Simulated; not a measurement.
## Run report: HIO, geometry relaxation

- system: HIO (hypoiodous acid), SMILES OI
- method: HF/3-21G, RHF

The geometry comes from this level: PBE0-D4/def2-TZVP. Figures and captions count atoms from 1; the log counts them from 0 in places.

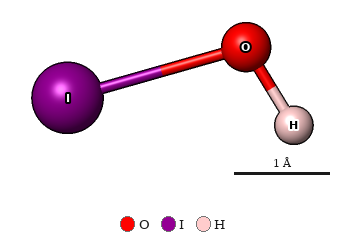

**Figure 1.** The starting structure (ball-and-stick view, seen on its broad side). Bond lengths as drawn: H–O 0.96 Å and I–O 1.97 Å.

### Results in brief

```csv
quantity,value
outcome,converged
total energy,−6962.816295 hartree
basis functions,44
largest force,0.000 eV/Å
SCF solution under orbital rotations,stable
HOMO,−9.92 eV
LUMO,1.82 eV
dipole moment,2.08 D
hardware,"1 thread of Intel Xeon @ 2.60GHz (Ice Lake), 24 GiB of memory available, shared host"
wall time,4.2 s
peak memory,0.12 GiB
```

### The input
```yaml
crystal:
  periodic: [false, false, false]
  atoms:
    - symbol: O
      position_ang: [-0.376230, -0.467640, -0.253400]
    - symbol: I
      position_ang: [1.247110, 0.130190, 0.697040]
    - symbol: H
      position_ang: [-0.870890, 0.337450, -0.443630]
basis:
  gaussian:
    orbitals: 3-21G.json
hamiltonian:
  xc: hf
relax:
  f_tol: 0.002
output: {orbitals: {seedname: orbitals}}
```

Run as:
```bash
dft run molecule.yaml --threads 1 --pin off --max-ram 3480MiB --events-out events.jsonl --progress --plain --runs-dir runs
```

### What the program printed
```
The last accepted step is kept in runs//last_step.txt (removed where the run ends without a failure and the disk answers)
Functional definition: HF
  name "HF"
  exchange = exact_x
  correlation = 0
552 factors; integrals over basis functions are off by at most 1.4e-4 eV
mean field evaluation 1: about -189466.8403 eV, gradient 2.3e1 eV
mean field evaluation 2: about -189466.9268 eV, gradient 2.4e1 eV
mean field evaluation 4: about -189467.8342 eV, gradient 1.8e0 eV
mean field evaluation 8: about -189467.8450 eV, gradient 3.0e-4 eV
mean field -189467.84500140 eV, -6962.8148778834 hartree, gradient 2.1e-5 eV, S^2 0.000000; 0 other end points of the search recorded, 0 dependent functions left out
the calculation of the forces begins
reference -189467.84500140 eV, -6962.8148778834 hartree; 31, 31 occupied and 13, 13 virtual orbitals, 552 factors
relax step   1: F+E_penalty+E_count = -189467.84500140 eV  Δ(F+E_penalty+E_count) = +0.000e0 eV  max|allowed force component| = 9.995e-1 eV/Å  Δτ_max = 0.0000 Å  (35 SCF iters, accepted)
these checks for a lower state are left out or cut short: starts, cluster_reference, orbital_swaps, neighbouring_geometries, increment
552 factors; integrals over basis functions are off by at most 1.3e-4 eV
mean field evaluation 16: about -189467.8676 eV, gradient 1.8e-3 eV
mean field -189467.86761756 eV, -6962.8157090121 hartree, gradient 8.5e-6 eV, S^2 0.000000; 0 other end points of the search recorded, 0 dependent functions left out
the calculation of the forces begins
reference -189467.86761756 eV, -6962.8157090121 hartree; 31, 31 occupied and 13, 13 virtual orbitals, 552 factors
relax step   2: F+E_penalty+E_count = -189467.86761756 eV  Δ(F+E_penalty+E_count) = -2.262e-2 eV  max|allowed force component| = 4.904e-1 eV/Å  Δτ_max = 0.0838 Å  (38 SCF iters, accepted)
these checks for a lower state are left out or cut short: starts, cluster_reference, orbital_swaps, neighbouring_geometries, increment
552 factors; integrals over basis functions are off by at most 1.3e-4 eV
mean field evaluation 32: about -189467.8835 eV, gradient 6.6e-6 eV
mean field -189467.88352323 eV, -6962.8162935346 hartree, gradient 6.6e-6 eV, S^2 0.000000; 0 other end points of the search recorded, 0 dependent functions left out
the calculation of the forces begins
reference -189467.88352323 eV, -6962.8162935346 hartree; 31, 31 occupied and 13, 13 virtual orbitals, 552 factors
relax step   3: F+E_penalty+E_count = -189467.88352323 eV  Δ(F+E_penalty+E_count) = -1.591e-2 eV  max|allowed force component| = 4.259e-2 eV/Å  Δτ_max = 0.0352 Å  (37 SCF iters, accepted)
these checks for a lower state are left out or cut short: starts, cluster_reference, orbital_swaps, neighbouring_geometries, increment
552 factors; integrals over basis functions are off by at most 1.3e-4 eV
mean field -189467.88354883 eV, -6962.8162944755 hartree, gradient 6.8e-6 eV, S^2 0.000000; 0 other end points of the search recorded, 0 dependent functions left out
the calculation of the forces begins
reference -189467.88354883 eV, -6962.8162944755 hartree; 31, 31 occupied and 13, 13 virtual orbitals, 552 factors
relax step   4: F+E_penalty+E_count = -189467.88354883 eV  Δ(F+E_penalty+E_count) = -2.560e-5 eV  max|allowed force component| = 1.686e-2 eV/Å  Δτ_max = 0.0005 Å  (39 SCF iters, accepted)
these checks for a lower state are left out or cut short: starts, cluster_reference, orbital_swaps, neighbouring_geometries, increment
552 factors; integrals over basis functions are off by at most 1.3e-4 eV
mean field -189467.88355448 eV, -6962.8162946830 hartree, gradient 6.8e-6 eV, S^2 0.000000; 0 other end points of the search recorded, 0 dependent functions left out
the calculation of the forces begins
reference -189467.88355448 eV, -6962.8162946830 hartree; 31, 31 occupied and 13, 13 virtual orbitals, 552 factors
relax step   5: F+E_penalty+E_count = -189467.88355448 eV  Δ(F+E_penalty+E_count) = -5.647e-6 eV  max|allowed force component| = 1.705e-4 eV/Å  Δτ_max = 0.0005 Å  (39 SCF iters, accepted)
552 factors; integrals over basis functions are off by at most 1.3e-4 eV
mean field evaluation 64: about -189467.6291 eV, gradient 1.3e1 eV
```

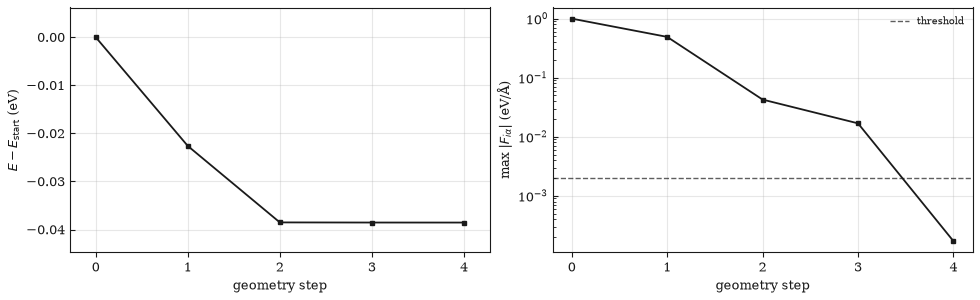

**Figure 2.** Progress of the relaxation, step by step (the first geometry is step 0 here and step 1 in the log).

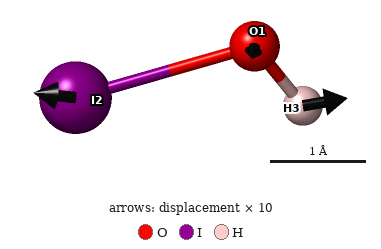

**Figure 3.** The starting structure with the displacements as black arrows, magnified 10 times (ball-and-stick view, seen at a tilt). The two geometries are laid on each other by the best rigid fit. Over 4 geometry steps the energy falls by 0.039 eV. The largest force component goes from 1 to 0.00017 eV/Å. The atom that moves furthest after the best rigid fit is H3 (0.048 Å). Largest moves by element: H 0.048 Å, I 0.046 Å, O 0.017 Å. Among the contacts that change: O1–I2 1.974 → 2.007 Å, O1–H3 0.964 → 0.972 Å. Among the angles that change: I2–O1–H3 105.3° → 109.6°. (Atoms are counted from 1 in the order of the input.)

```
mean field -189467.88355448 eV, -6962.8162946830 hartree, gradient 6.8e-6 eV, S^2 0.000000; 1 other end points of the search recorded, 0 dependent functions left out
the calculation of the forces begins
reference -189467.88355448 eV, -6962.8162946830 hartree; 31, 31 occupied and 13, 13 virtual orbitals, 552 factors
Total energy: -189467.88355448 eV, -6962.8162946830 hartree
Atom 0 at    -0.374648    -0.451202    -0.250878 Å, force    -0.000005    -0.000171    -0.000020 eV/Å
Atom 1 at     1.286821     0.122248     0.718019 Å, force     0.000000     0.000045     0.000005 eV/Å
Atom 2 at    -0.912183     0.328954    -0.467131 Å, force     0.000004     0.000125     0.000015 eV/Å
Dipole moment:     0.009891     0.429911     0.048703 e Å
```

### Trajectory as extended XYZ (Å, eV, eV/Å), 5 frames, from step=1 to step=5
```
3
Properties=species:S:1:pos:R:3:forces:R:3 step=1 energy=-189467.84500
O    -0.3762   -0.4676   -0.2534   -0.4027  -0.1559  -0.2365
I     1.2471    0.1302    0.6970    0.9995   0.0917   0.5574
H    -0.8709    0.3375   -0.4436   -0.5968   0.0642  -0.3208
3
Properties=species:S:1:pos:R:3:forces:R:3 step=2 energy=-189467.86762
O    -0.3705   -0.4346   -0.2469    0.1281  -0.0779   0.0624
I     1.3124    0.1147    0.7313   -0.4904   0.0215  -0.2668
H    -0.9419    0.3199   -0.4844    0.3624   0.0564   0.2044
3
Properties=species:S:1:pos:R:3:forces:R:3 step=3 energy=-189467.88352
O    -0.3739   -0.4509   -0.2504   -0.0426   0.0099  -0.0224
I     1.2864    0.1220    0.7178    0.0254   0.0103   0.0149
H    -0.9125    0.3289   -0.4673    0.0172  -0.0202   0.0074
3
Properties=species:S:1:pos:R:3:forces:R:3 step=4 energy=-189467.88355
O    -0.3743   -0.4510   -0.2507   -0.0169   0.0016  -0.0091
I     1.2867    0.1221    0.7180    0.0093   0.0047   0.0056
H    -0.9124    0.3289   -0.4673    0.0076  -0.0063   0.0035
3
Properties=species:S:1:pos:R:3:forces:R:3 step=5 energy=-189467.88355
O    -0.3746   -0.4512   -0.2509    0.0000  -0.0002   0.0000
I     1.2868    0.1222    0.7180    0.0000   0.0000   0.0000
H    -0.9122    0.3290   -0.4671    0.0000   0.0001   0.0000
```

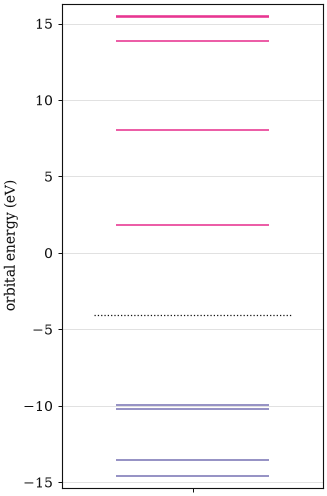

**Figure 4.** Orbital energies near the frontier; the dotted line parts filled from empty levels, and levels within 0.02 eV of each other stand side by side. Highest filled −9.92 eV, lowest empty 1.82 eV, 11.74 eV apart.

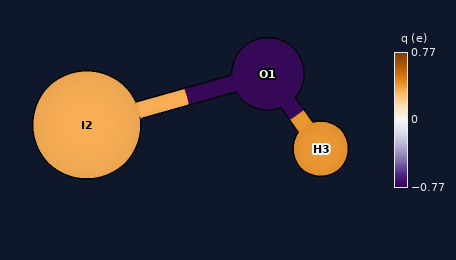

**Figure 5.** Mulliken charges, as the colour of each atom (ball-and-stick view, seen on its broad side; atoms are numbered from 1 in the order of the input). By element: O −0.73, I +0.34 and H +0.40 e.
